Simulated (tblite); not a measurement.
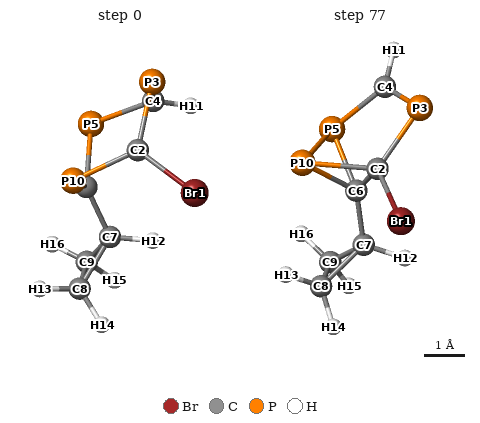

The structure of C$_{6}$H$_{6}$BrP$_{3}$ before (left) and after (right) a relaxation, at one scale.

A ball-and-stick model, seen from a free direction.

Method: tblite, GFN2-xTB geometry optimisation, gas phase. 

Question: What changed between the two?

Answer: The energy falls by 572.8 kJ/mol in 77 geometry steps. The atom that moves furthest after the best rigid fit is H11 (1.69 Å). By element the largest moves are H 1.69 Å, Br 1.11 Å, P 1.01 Å, C 0.98 Å. Among the contacts that change: C2–C6 2.729 → 1.481 Å, Br1–C6 3.906 → 2.918 Å, P5–P10 3.166 → 2.201 Å, C2–P5 3.472 → 2.584 Å. New bonds form: C2–C6 (2.73 → 1.48 Å). Among the angles between lasting bonds that change: C2–P10–C6 95.4° → 46.3°, P5–C6–P10 117.0° → 72.7°, P5–C6–C7 119.8° → 130.3°. Among other motions, torsion angles change about P3–C4 by about 75°, C4–P5 by about 55°.
